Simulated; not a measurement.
## Geometry relaxation, with input and output: Ti (part 1 of 3)

The run: geometry relaxation of Ti (P6₃/mmc, 2 atoms in the cell). Method and program: DFT, r2SCAN, plane waves, PAW, Ueff = 4.04 eV on Ti d, no spin polarisation.

The structure is a generated one, with these elements put on the sites of a known structure type; it need not be a known phase.

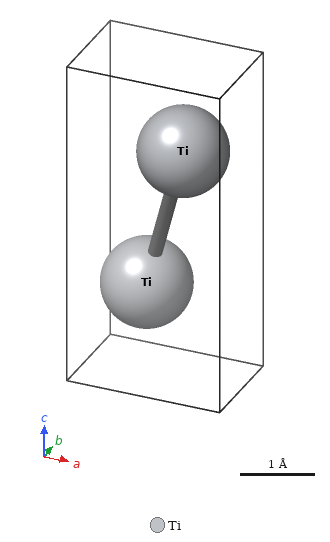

*The starting structure (ball-and-stick view of the cell of the calculation, set on other vectors, seen slightly off an axis).*

Near neighbours in the crystal (not all of them lie inside the picture): Ti has 12 Ti at 2.71 to 2.79 Å.

Key numbers

- outcome: converged
- space group (tolerance 0.01 Å): P6₃/mmc (194)
- electrons treated: 24
- free energy: −4999.2688 eV
- Fermi energy: 12.283 eV
- pressure: 0.05 GPa
- final volume: 37.89 Å³
- largest force (length of the vector) at the end: under 0.001 eV/Å
- final cell: a = 3.016 Å, b = 3.016 Å, c = 4.808 Å, α = 90.00°, β = 90.00°, γ = 60.00°
- hardware: 1 thread of Intel Xeon (Granite Rapids), 64 GiB of memory available, shared host
- wall time: 13 s
- peak memory: 0.53 GiB

Settings chosen away from the usual ones: scf.initial_density.chi_scale set to 0.3. Warnings of the run: the structure was made exactly symmetric.

Input file
```yaml
crystal:
  lattice:
    - [1.394581, 2.415482, 0.0]
    - [-1.394581, 2.415482, 0.0]
    - [0.0, 0.0, 4.365607]
  atoms:
    - { symbol: Ti, position: [0.33333, 0.33334, 0.25] }
    - { symbol: Ti, position: [0.66666, 0.66667, 0.75] }
  symmetry: { tolerance: 0.0003 }
kpoints:
  mp_grid: { grid: [7, 7, 4], shift: [0, 0, 0] }
magnetization:
  spin_polarized: false
scf:
  occupations: { method: fermi_dirac }
  initial_density: { chi_scale: 0.3 }
hamiltonian:
  pseudopotentials: { kind: paw }
  xc: r2scan
  hubbard: { projectors: atomic, sites: [{ species: Ti, l: d, u_eff: 4.04 }] }
basis:
  ecutwfc: 500
output:
  forces: true
  stress: true
  eigenvalues: true
  write_density: true
  write_potential: true
  elf: true
  volumetric_format: npy
relax:
  max_steps: 40
  cell: {}
```

Command:
```bash
dft run input.yaml --threads 1 --pin off --max-ram 2560MiB --backend cpu --events-out ev --progress --plain --runs-dir out
```

What the program printed
```
Warning: the atoms were moved onto the symmetric positions of the space group found under crystal.symmetry.tolerance 3.0e-4 (fractional; no operation is sought that the atoms, as they stand in a round, miss by more than twice it, and no atom is moved by as much as it), and the run uses the moved positions. Before a round's move an operation carried an atom to 1.39e-5 Å from where it should land, the largest such distance. Atom 0 (counting from 0) moved farthest, by 1.61e-5 Å; the longest move in fractions of the cell, of whichever atom, is 0.02 of the tolerance, in 1 round. To run the atoms as typed, lower crystal.symmetry.tolerance until the operations that they miss are no longer found, or set crystal.symmetry.detect: false (a key that needs symmetry detection or time reversal refuses this as the deck is read). The positions used, in the order of the run's atom list: position: [0.3333333333333333, 0.33333333333333337, 0.25]; position: [0.6666666666666666, 0.6666666666666666, 0.75]; The lattice was moved too: crystal.lattice misses the space group found at crystal.symmetry.tolerance 3.0e-4 in a digit that the deck types, which is why this is a warning: making the lattice exact moves one of its numbers by a whole unit of that number's last typed decimal, or more. The operation that it misses by the most changes a squared length by the fraction 2.26e-6. The run uses the lattice that is a stretch of the typed one, with no rotation, onto the one that keeps every operation to a double's rounding (on a very oblique basis the stretch itself rounds by more); the deck's lattice vector that moved farthest moved by 1.82e-6 Å. To run the lattice as typed, set crystal.symmetry.tolerance under 2.25e-6, the least fraction by which an operation that the lattice misses changes a squared length (the same key also sets how far an atom may lie from its image, so lowering it can lose operations that the atoms keep only within it), or set crystal.symmetry.detect: false, as for the atoms. crystal.lattice made exact, in Å and degrees: [[1.3945800914616437, 2.415483573635619, 0.0], [-1.3945800914616437, 2.415483573635619, 0.0], [0.0, 0.0, 4.365607]]. Pasted over the deck's crystal.lattice, beside positions in fractional coordinates, it runs the same cell (given as lengths and angles, that cell in the form's own orientation, a rigid turn of the misfit's size from the one run here, for which a checkpoint.post_process_only pass over this run's state can be refused: where this run relaxes nothing, give such a pass this deck's own crystal.lattice, as typed; behind a relaxation, as crystal.lattice, the state's own cell, identity.cell in its checkpoint.json), and a matrix so pasted ends this notice, except on a very skew basis of the lattice, where the rounding of the pasted numbers themselves can read as a misfit: the cell is then moved again, and that move is told again. The lattice as run is in this notice's lattice.as_run_ang field (Run.prep()["deck_notices"] in Python, the deck_notice line of an events file, deck_notices of dft run --dry-run=json, or deck_notices in record.json in the deck's checkpoint.write directory).
Engine: dft, x86_64-unknown-linux-gnu
Pseudopotentials: kind: paw
Pseudopotential: Ti, paw, valence charge 12, recommended cutoff 500 eV (meta_gga), Ti.paw
Functional definition: r2SCAN
  parameter k0 = 0.174
  parameter k1 = 0.065
  parameter a1 = 4.9479
  exchange = r2scan_x(k0 = k0, k1 = k1, a1 = a1)
  correlation = r2scan_c
Crystal: 2 atoms, lattice volume = 29.412 Å³
Basis set: ecut = 500 eV, 747 PW (Γ), exchange–correlation on 96×96×128 points (64 copies of the dense FFT grid, shifted against one another)
Bands: 16, of which v1, the nominal top of the filled ones, is band 12 counted from 1 (11 counted from 0)
Symmetry: 24 space group operations
Space group: P63/mmc (ITA 194), of the structure as read, at distance tolerance 9.3e-4 Å
k-points: 24 of 196
Non-local potential: Ti, projectors of the file, l = 0: 3, l = 1: 2, l = 2: 3, l = 3: 1
PAW form: soft (Blöchl's): semilocal exchange-correlation on the pseudo side does not see the compensation charge
PAW frozen core: Ti, regenerated for the run's functional (the file was generated under x = pbe(κ = 0.804, μ = 0.2195149727645171), c = pbe(β = 0.06672455060314922))
PAW one-centre angular grid: Ti, 590 points (default); XC on 160 Gauss nodes
Initial density: superposition of atomic densities (chi_scale 0.3, normalization cell)
Initial wavefunctions: pseudopotential atomic-orbital guess
Functional: x = r2scan, c = r2scan; τ floored in thin density (d = 2e-4 eV/Å³)
SCF iter   1: F=—  HF=-4997.043542 eV  |F-HF|=—  |Δ(HF+E_count)|=         —  Δρ=8.57e-2  dr2=2.15e0  dr2_τ=3.56e-2  ethr=3.10e-3  ⟨swp⟩=4.2  Hψ=1604  notcnv=0
preconditioner: auto → none  [metal: Δε(μ)=0.194 eV  Ē_g=3.717 eV  σ=0.100 eV  W_gap=0.44  n_scr=8 (ndim 8)  ℏωp=19.4 eV  f_vac=0.000  D(μ)=1.41/eV (n_scr^D=10)  sad-step TF]
SCF iter   2: F=—  HF=-4997.953455 eV  |F-HF|=—  |Δ(HF+E_count)|=   9.10e-1  Δρ=3.16e-2  dr2=2.77e-1  dr2_τ=1.77e-2  ethr=3.10e-3  ⟨swp⟩=2.3  Hψ=899  notcnv=0
SCF iter   3: F=—  HF=-4998.563992 eV  |F-HF|=—  |Δ(HF+E_count)|=   6.11e-1  Δρ=7.91e-3  dr2=1.34e-2  dr2_τ=4.25e-3  ethr=1.15e-3  ⟨swp⟩=2.1  Hψ=574  notcnv=0
SCF iter   4: F=—  HF=-4998.584286 eV  |F-HF|=—  |Δ(HF+E_count)|=   2.03e-2  Δρ=3.08e-3  dr2=1.41e-3  dr2_τ=6.38e-5  ethr=5.58e-5  ⟨swp⟩=5.2  Hψ=2988  notcnv=0  defer=2
automatic band count: the SCF goes on with 20 bands, as 16 were too few: the levels above may hold too much charge
SCF iter   5: F=—  HF=-4998.589167 eV  |F-HF|=—  |Δ(HF+E_count)|=   4.88e-3  Δρ=1.59e-3  dr2=5.73e-4  dr2_τ=3.07e-5  ethr=5.88e-6  ⟨swp⟩=2.0  Hψ=1120  notcnv=0  defer=5
SCF iter   6: F=—  HF=-4998.589634 eV  |F-HF|=—  |Δ(HF+E_count)|=   4.67e-4  Δρ=3.85e-4  dr2=2.42e-5  dr2_τ=9.88e-7  ethr=2.39e-6  ⟨swp⟩=2.1  Hψ=730  notcnv=0  defer=5
SCF iter   7: F=—  HF=-4998.589748 eV  |F-HF|=—  |Δ(HF+E_count)|=   1.14e-4  Δρ=7.86e-5  dr2=1.42e-6  dr2_τ=6.12e-8  ethr=1.01e-7  ⟨swp⟩=2.0  Hψ=761  notcnv=0  defer=5
SCF iter   8: F=-4998.589749 eV  HF=-4998.589749 eV  |F-HF|=6.39e-9  |Δ(HF+E_count)|=   1.37e-6  Δρ=6.99e-6  dr2=1.03e-8  dr2_τ=6.72e-10  ethr=4.17e-10  ⟨swp⟩=6.1  Hψ=2477  notcnv=0
SCF 1 converged in 8 iterations: F = -4998.589749 eV  dr2 = 1.03e-8
  greatest PAW one-centre occupation: 1.001 electrons in one spin orbital (limit 2), on the Ti atom at site 1 (counted from 0), in its partial waves of l = 1
relax step   1: F+E_penalty+E_count = -4998.58974891 eV  Δ(F+E_penalty+E_count) = +0.000e0 eV  max|allowed force component| = 1.295e-16 eV/Å  Δτ_max = 0.0000 Å  P = +32.202 GPa  Ω = 29.412 Å³  (8 SCF iters, dr2 threshold 1.00e-7 eV, accepted)
Crystal: 2 atoms, lattice volume = 33.787 Å³
Basis set: ecut = 500 eV, 881 PW (Γ), exchange–correlation on 96×96×128 points (64 copies of the dense FFT grid, shifted against one another)
Bands: 20, of which v1, the nominal top of the filled ones, is band 12 counted from 1 (11 counted from 0)
Initial density: handed on by an earlier stage of this run
Initial wavefunctions: those handed on with the density
iter 1 solved again at ethr=4.28e-5 eV; its pass at ethr=3.10e-3 eV (dr2=1.03e-2 eV) is discarded
SCF iter   1: F=—  HF=-4998.643860 eV  |F-HF|=—  |Δ(HF+E_count)|=         —  Δρ=6.09e-3  dr2=1.06e-2  dr2_τ=3.29e-1  ethr=4.28e-5  ⟨swp⟩=1.0  Hψ=2635  notcnv=0
preconditioner: auto → none  [metal: Δε(μ)=0.112 eV  Ē_g=4.393 eV  σ=0.100 eV  W_gap=0.27  n_scr=8 (ndim 8)  ℏωp=18.1 eV  f_vac=0.000  D(μ)=1.57/eV (n_scr^D=22)]
SCF iter   2: F=—  HF=-4999.134696 eV  |F-HF|=—  |Δ(HF+E_count)|=   4.91e-1  Δρ=6.40e-3  dr2=1.03e-2  dr2_τ=6.95e-4  ethr=4.28e-5  ⟨swp⟩=2.0  Hψ=961  notcnv=0
SCF iter   3: F=—  HF=-4999.141569 eV  |F-HF|=—  |Δ(HF+E_count)|=   6.87e-3  Δρ=1.56e-3  dr2=4.34e-4  dr2_τ=1.64e-4  ethr=4.28e-5  ⟨swp⟩=2.1  Hψ=916  notcnv=0
SCF iter   4: F=—  HF=-4999.144673 eV  |F-HF|=—  |Δ(HF+E_count)|=   3.10e-3  Δρ=1.22e-3  dr2=3.29e-4  dr2_τ=1.31e-5  ethr=1.81e-6  ⟨swp⟩=2.9  Hψ=770  notcnv=0
SCF iter   5: F=—  HF=-4999.145630 eV  |F-HF|=—  |Δ(HF+E_count)|=   9.57e-4  Δρ=5.58e-4  dr2=7.02e-5  dr2_τ=1.96e-6  ethr=1.37e-6  ⟨swp⟩=2.7  Hψ=794  notcnv=0
SCF iter   6: F=—  HF=-4999.145816 eV  |F-HF|=—  |Δ(HF+E_count)|=   1.86e-4  Δρ=1.79e-4  dr2=6.33e-6  dr2_τ=4.19e-7  ethr=2.92e-7  ⟨swp⟩=2.0  Hψ=799  notcnv=0
SCF iter   7: F=—  HF=-4999.145827 eV  |F-HF|=—  |Δ(HF+E_count)|=   1.06e-5  Δρ=8.08e-5  dr2=1.43e-6  dr2_τ=8.69e-8  ethr=2.64e-8  ⟨swp⟩=2.0  Hψ=760  notcnv=0
SCF iter   8: F=-4999.145827 eV  HF=-4999.145827 eV  |F-HF|=1.04e-9  |Δ(HF+E_count)|=   3.37e-7  Δρ=2.20e-6  dr2=5.45e-10  dr2_τ=2.42e-10  ethr=8.33e-10  ⟨swp⟩=5.5  Hψ=2640  notcnv=0
SCF 2 converged in 8 iterations: F = -4999.145827 eV  dr2 = 5.45e-10
  greatest PAW one-centre occupation: 1.000 electrons in one spin orbital (limit 2), on the Ti atom at site 1 (counted from 0), in its partial waves of l = 1
relax step   2: F+E_penalty+E_count = -4999.14582693 eV  Δ(F+E_penalty+E_count) = -5.561e-1 eV  max|allowed force component| = 5.551e-17 eV/Å  Δτ_max = 0.0000 Å  P = +10.679 GPa  Ω = 33.787 Å³  energy of the carried Pulay correction = -2.098e-3 eV  (8 SCF iters, dr2 threshold 2.00e-7 eV, accepted)
Crystal: 2 atoms, lattice volume = 36.499 Å³
Basis set: ecut = 500 eV, 965 PW (Γ), exchange–correlation on 96×96×128 points (64 copies of the dense FFT grid, shifted against one another)
iter 1 solved again at ethr=2.19e-5 eV; its pass at ethr=3.10e-3 eV (dr2=5.26e-3 eV) is discarded
SCF iter   1: F=—  HF=-4999.085478 eV  |F-HF|=—  |Δ(HF+E_count)|=         —  Δρ=4.25e-3  dr2=5.52e-3  dr2_τ=9.46e-2  ethr=2.19e-5  ⟨swp⟩=1.4  Hψ=2656  notcnv=0
preconditioner: auto → none  [metal: Δε(μ)=0.168 eV  Ē_g=4.106 eV  σ=0.100 eV  W_gap=0.40  n_scr=8 (ndim 8)  ℏωp=17.4 eV  f_vac=0.000  D(μ)=1.61/eV (n_scr^D=22)]
SCF iter   2: F=—  HF=-4999.250136 eV  |F-HF|=—  |Δ(HF+E_count)|=   1.65e-1  Δρ=3.44e-3  dr2=2.94e-3  dr2_τ=2.68e-4  ethr=2.19e-5  ⟨swp⟩=2.0  Hψ=960  notcnv=0
SCF iter   3: F=—  HF=-4999.252078 eV  |F-HF|=—  |Δ(HF+E_count)|=   1.94e-3  Δρ=1.19e-3  dr2=2.80e-4  dr2_τ=5.25e-5  ethr=1.23e-5  ⟨swp⟩=2.0  Hψ=869  notcnv=0
SCF iter   4: F=—  HF=-4999.253338 eV  |F-HF|=—  |Δ(HF+E_count)|=   1.26e-3  Δρ=7.80e-4  dr2=9.93e-5  dr2_τ=3.77e-6  ethr=1.17e-6  ⟨swp⟩=2.9  Hψ=789  notcnv=0
SCF iter   5: F=—  HF=-4999.253991 eV  |F-HF|=—  |Δ(HF+E_count)|=   6.53e-4  Δρ=5.51e-4  dr2=6.78e-5  dr2_τ=1.98e-6  ethr=4.14e-7  ⟨swp⟩=2.0  Hψ=768  notcnv=0
SCF iter   6: F=—  HF=-4999.254309 eV  |F-HF|=—  |Δ(HF+E_count)|=   3.19e-4  Δρ=2.24e-4  dr2=1.08e-5  dr2_τ=5.76e-7  ethr=2.83e-7  ⟨swp⟩=2.0  Hψ=799  notcnv=0
SCF iter   7: F=—  HF=-4999.254342 eV  |F-HF|=—  |Δ(HF+E_count)|=   3.24e-5  Δρ=9.61e-5  dr2=2.22e-6  dr2_τ=1.01e-7  ethr=4.52e-8  ⟨swp⟩=2.0  Hψ=778  notcnv=0
SCF iter   8: F=-4999.254349 eV  HF=-4999.254349 eV  |F-HF|=1.10e-9  |Δ(HF+E_count)|=   6.93e-6  Δρ=4.26e-6  dr2=3.11e-9  dr2_τ=5.18e-10  ethr=8.33e-10  ⟨swp⟩=6.4  Hψ=2884  notcnv=0
SCF 3 converged in 8 iterations: F = -4999.254349 eV  dr2 = 3.11e-9
relax step   3: F+E_penalty+E_count = -4999.25434872 eV  Δ(F+E_penalty+E_count) = -1.085e-1 eV  max|allowed force component| = 6.476e-17 eV/Å  Δτ_max = 0.0000 Å  P = +2.462 GPa  Ω = 36.499 Å³  energy of the carried Pulay correction = -3.244e-3 eV  (8 SCF iters, dr2 threshold 2.00e-7 eV, accepted)
Crystal: 2 atoms, lattice volume = 37.401 Å³
iter 1 solved again at ethr=2.49e-6 eV; its pass at ethr=3.10e-3 eV (dr2=5.97e-4 eV) is discarded
SCF iter   1: F=—  HF=-4999.243791 eV  |F-HF|=—  |Δ(HF+E_count)|=         —  Δρ=1.60e-3  dr2=7.25e-4  dr2_τ=9.04e-3  ethr=2.49e-6  ⟨swp⟩=2.0  Hψ=2627  notcnv=0
preconditioner: auto → none  [metal: Δε(μ)=0.186 eV  Ē_g=4.062 eV  σ=0.100 eV  W_gap=0.43  n_scr=8 (ndim 8)  ℏωp=17.2 eV  f_vac=0.000  D(μ)=1.80/eV (n_scr^D=22)]
SCF iter   2: F=—  HF=-4999.261756 eV  |F-HF|=—  |Δ(HF+E_count)|=   1.80e-2  Δρ=1.08e-3  dr2=2.53e-4  dr2_τ=2.83e-5  ethr=2.49e-6  ⟨swp⟩=2.0  Hψ=808  notcnv=0
SCF iter   3: F=—  HF=-4999.262058 eV  |F-HF|=—  |Δ(HF+E_count)|=   3.02e-4  Δρ=5.87e-4  dr2=6.79e-5  dr2_τ=6.79e-6  ethr=1.05e-6  ⟨swp⟩=2.2  Hψ=765  notcnv=0
SCF iter   4: F=—  HF=-4999.262356 eV  |F-HF|=—  |Δ(HF+E_count)|=   2.97e-4  Δρ=4.21e-4  dr2=2.70e-5  dr2_τ=1.15e-6  ethr=2.83e-7  ⟨swp⟩=2.0  Hψ=752  notcnv=0
SCF iter   5: F=—  HF=-4999.262573 eV  |F-HF|=—  |Δ(HF+E_count)|=   2.18e-4  Δρ=3.42e-4  dr2=2.89e-5  dr2_τ=1.34e-6  ethr=1.12e-7  ⟨swp⟩=2.0  Hψ=776  notcnv=0
SCF iter   6: F=—  HF=-4999.262692 eV  |F-HF|=—  |Δ(HF+E_count)|=   1.19e-4  Δρ=2.12e-4  dr2=7.96e-6  dr2_τ=2.56e-7  ethr=1.12e-7  ⟨swp⟩=2.0  Hψ=781  notcnv=0
SCF iter   7: F=—  HF=-4999.262785 eV  |F-HF|=—  |Δ(HF+E_count)|=   9.33e-5  Δρ=9.67e-5  dr2=1.29e-6  dr2_τ=1.72e-7  ethr=3.32e-8  ⟨swp⟩=2.2  Hψ=816  notcnv=0
SCF iter   8: F=—  HF=-4999.262788 eV  |F-HF|=—  |Δ(HF+E_count)|=   2.26e-6  Δρ=5.48e-5  dr2=7.28e-7  dr2_τ=4.02e-8  ethr=5.39e-9  ⟨swp⟩=3.1  Hψ=862  notcnv=0
SCF iter   9: F=-4999.262791 eV  HF=-4999.262791 eV  |F-HF|=4.19e-8  |Δ(HF+E_count)|=   3.68e-6  Δρ=1.39e-5  dr2=4.96e-8  dr2_τ=1.64e-9  ethr=8.33e-10  ⟨swp⟩=6.1  Hψ=2749  notcnv=0
SCF 4 converged in 9 iterations: F = -4999.262791 eV  dr2 = 4.96e-8
relax step   4: F+E_penalty+E_count = -4999.26279147 eV  Δ(F+E_penalty+E_count) = -8.443e-3 eV  max|allowed force component| = 1.480e-16 eV/Å  Δτ_max = 0.0000 Å  P = +0.621 GPa  Ω = 37.401 Å³  energy of the carried Pulay correction = -3.603e-3 eV  (9 SCF iters, dr2 threshold 2.00e-7 eV, accepted)
Crystal: 2 atoms, lattice volume = 37.716 Å³
iter 1 solved again at ethr=3.74e-7 eV; its pass at ethr=3.10e-3 eV (dr2=8.97e-5 eV) is discarded
SCF iter   1: F=—  HF=-4999.261058 eV  |F-HF|=—  |Δ(HF+E_count)|=         —  Δρ=6.25e-4  dr2=1.02e-4  dr2_τ=1.05e-3  ethr=3.74e-7  ⟨swp⟩=2.0  Hψ=2468  notcnv=0
preconditioner: auto → none  [metal: Δε(μ)=0.109 eV  Ē_g=4.062 eV  σ=0.100 eV  W_gap=0.26  n_scr=8 (ndim 8)  ℏωp=17.1 eV  f_vac=0.000  D(μ)=1.94/eV (n_scr^D=22)]
SCF iter   2: F=—  HF=-4999.263219 eV  |F-HF|=—  |Δ(HF+E_count)|=   2.16e-3  Δρ=3.89e-4  dr2=3.00e-5  dr2_τ=3.60e-6  ethr=3.74e-7  ⟨swp⟩=2.0  Hψ=802  notcnv=0
SCF iter   3: F=—  HF=-4999.263267 eV  |F-HF|=—  |Δ(HF+E_count)|=   4.85e-5  Δρ=2.60e-4  dr2=1.25e-5  dr2_τ=8.89e-7  ethr=1.25e-7  ⟨swp⟩=2.0  Hψ=718  notcnv=0
SCF iter   4: F=—  HF=-4999.263331 eV  |F-HF|=—  |Δ(HF+E_count)|=   6.43e-5  Δρ=2.16e-4  dr2=7.73e-6  dr2_τ=3.41e-7  ethr=5.22e-8  ⟨swp⟩=2.0  Hψ=770  notcnv=0
SCF iter   5: F=—  HF=-4999.263384 eV  |F-HF|=—  |Δ(HF+E_count)|=   5.25e-5  Δρ=1.69e-4  dr2=5.32e-6  dr2_τ=1.98e-7  ethr=3.22e-8  ⟨swp⟩=2.0  Hψ=776  notcnv=0
SCF iter   6: F=—  HF=-4999.263406 eV  |F-HF|=—  |Δ(HF+E_count)|=   2.17e-5  Δρ=1.51e-4  dr2=3.13e-6  dr2_τ=2.17e-7  ethr=2.22e-8  ⟨swp⟩=2.0  Hψ=770  notcnv=0
SCF iter   7: F=—  HF=-4999.263462 eV  |F-HF|=—  |Δ(HF+E_count)|=   5.63e-5  Δρ=1.05e-4  dr2=2.82e-6  dr2_τ=7.84e-8  ethr=1.30e-8  ⟨swp⟩=2.6  Hψ=829  notcnv=0
SCF iter   8: F=-4999.263468 eV  HF=-4999.263468 eV  |F-HF|=3.07e-8  |Δ(HF+E_count)|=   6.04e-6  Δρ=1.33e-5  dr2=2.33e-8  dr2_τ=6.39e-9  ethr=8.33e-10  ⟨swp⟩=7.5  Hψ=3369  notcnv=0
SCF 5 converged in 8 iterations: F = -4999.263468 eV  dr2 = 2.33e-8
relax step   5: F+E_penalty+E_count = -4999.26346796 eV  Δ(F+E_penalty+E_count) = -6.765e-4 eV  max|allowed force component| = 4.510e-17 eV/Å  Δτ_max = 0.0000 Å  P = +0.179 GPa  Ω = 37.716 Å³  energy of the carried Pulay correction = -3.726e-3 eV  (8 SCF iters, dr2 threshold 2.00e-7 eV, accepted)
Crystal: 2 atoms, lattice volume = 37.834 Å³
Basis set: ecut = 500 eV, 977 PW (Γ), exchange–correlation on 96×96×128 points (64 copies of the dense FFT grid, shifted against one another)
iter 1 solved again at ethr=7.98e-8 eV; its pass at ethr=3.10e-3 eV (dr2=1.92e-5 eV) is discarded
```
